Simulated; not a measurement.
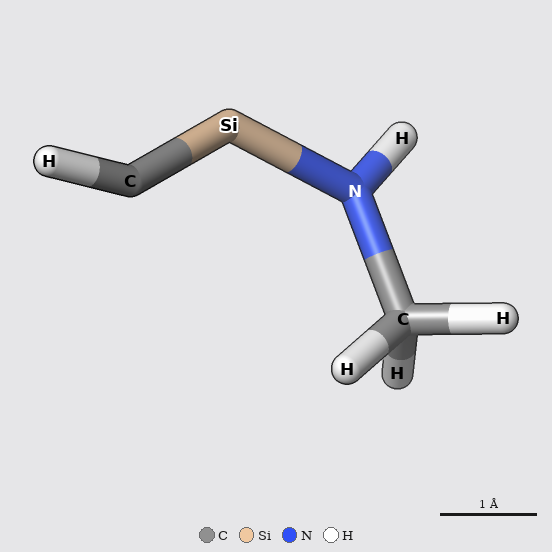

A stick model of a molecule. Every bond is drawn as one stick, whatever its order.

The geometry was computed by an optimisation with PBE0-D4/def2-TZVP. No frequency run is at hand to confirm it as a minimum.

What does the picture show?

It has 9 atoms: 2 carbon, 5 hydrogen, 1 nitrogen and 1 silicon (C₂H₅NSi). Coordination: 1 C bent; 1 Si bent; 1 N trigonal planar; 1 C tetrahedral.

The parts below concern this one geometry. Atoms keep their numbers from picture to picture.

**Geometry**

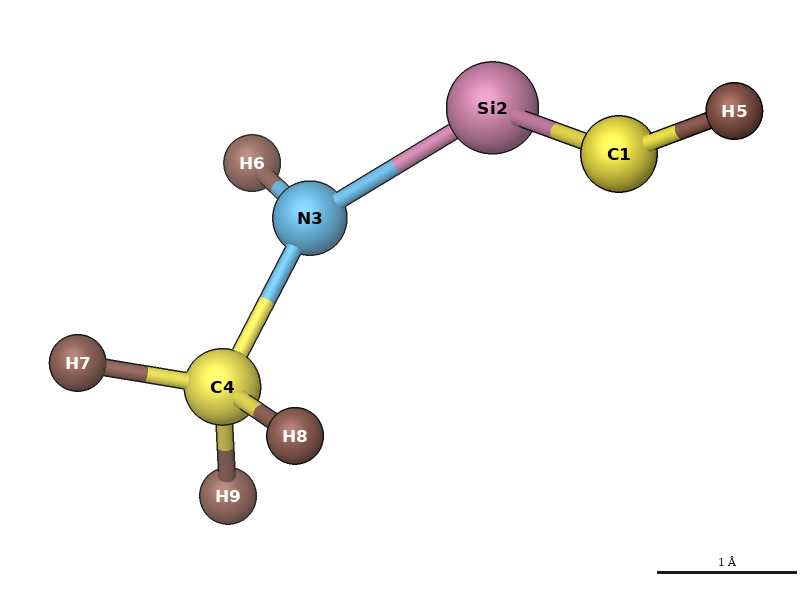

Atoms carry their numbers in the input. No frequency run is at hand to confirm it as a minimum.

Which atoms are bonded, and how long are the bonds?

```csv
bond,length (Å)
C1–Si2,1.647
C1–H5,1.078
Si2–N3,1.688
N3–C4,1.453
N3–H6,1.006
C4–H7,1.094
C4–H8,1.089
C4–H9,1.094
```

**Dipole moment**

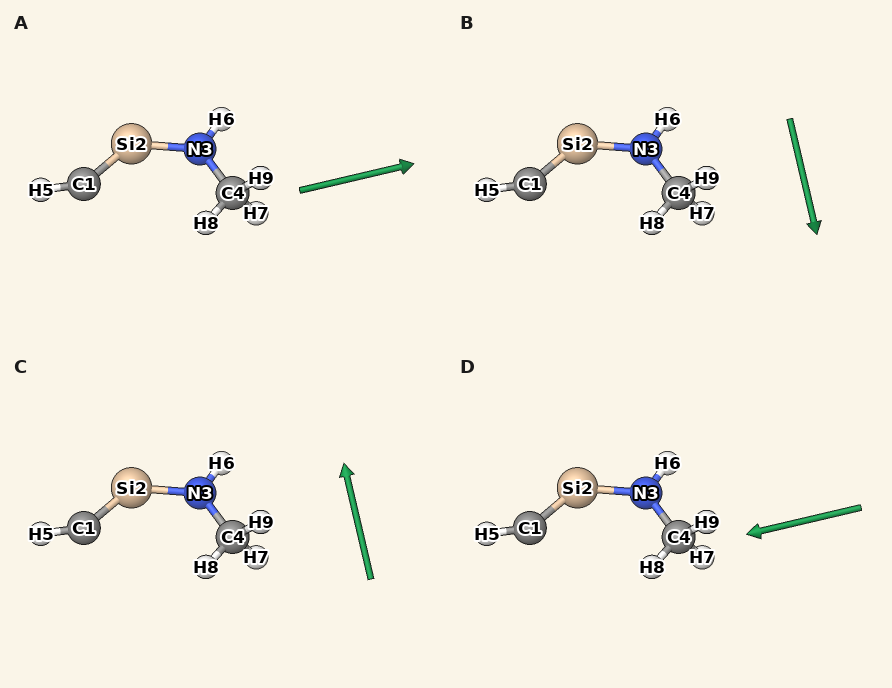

The same molecule four times, each with an arrow. No frequency run is at hand to confirm it as a minimum. Level of theory: RKS PBE0-D4/def2-TZVP.

Which arrow points along the dipole moment, from the negative to the positive end?

A. The dipole moment is 3.11 D; it points from the side of H5 to the side of H7, H9 (the outermost atoms at the two ends).

**Electronic properties**

No frequency run is at hand to confirm it as a minimum. Properties computed with RHF-CCSD(T), frozen core/def2-TZVPP.

Estimate the T1 diagnostic.

0.034.

**Charges**

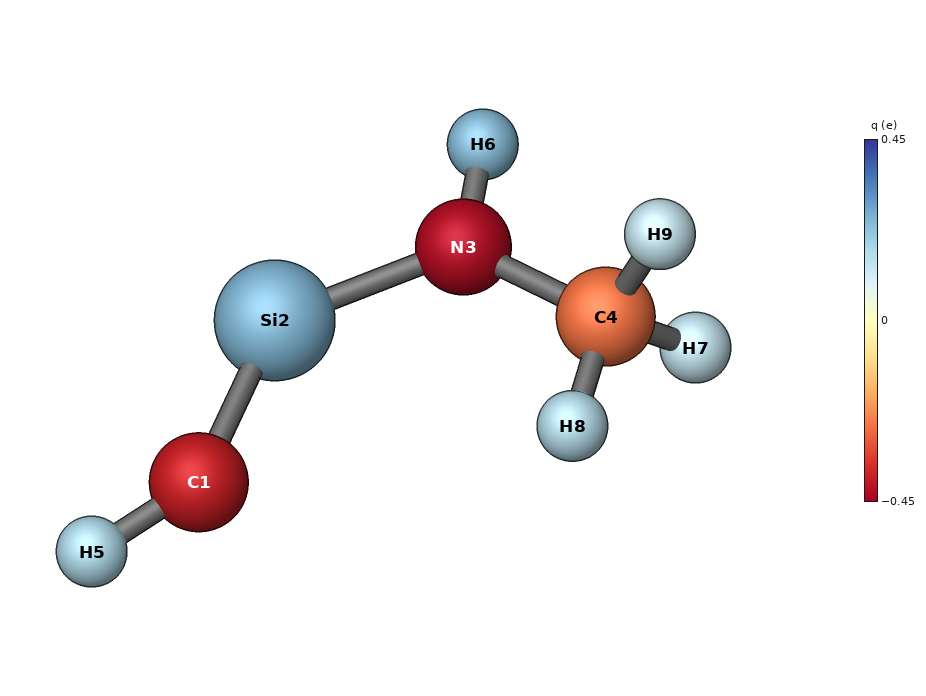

Atoms are coloured by their Mulliken charges. No frequency run is at hand to confirm it as a minimum. Level of theory: RKS PBE0-D4/def2-TZVP.

Which atom carries the highest charge (most positive or least negative)?

Si2 (0.24 e).

And the lowest?

N3 (−0.42 e).

Give the Mulliken charges atom by atom.

```tsv
atom	value (e)
C1	−0.38
Si2	0.24
N3	−0.42
C4	−0.25
H5	0.17
H6	0.23
H7	0.13
H8	0.16
H9	0.13
```

Mulliken values depend strongly on the basis set and can even reverse the polarity of a bond.

Wall-clock times with 9 atoms in the input: PBE0-D4/def2-TZVP, 43 s; CCSD(T)/def2-TZVPP, 74 s. They ran on 2 threads of Arm Neoverse V2. Launch command: `dft run in.yaml --threads 2 --pin off --events-out ev --progress --plain --max-ram 4352MiB`. Each time covers all that its run computed. The hosts were shared, so the times are rough. The program was a development build.
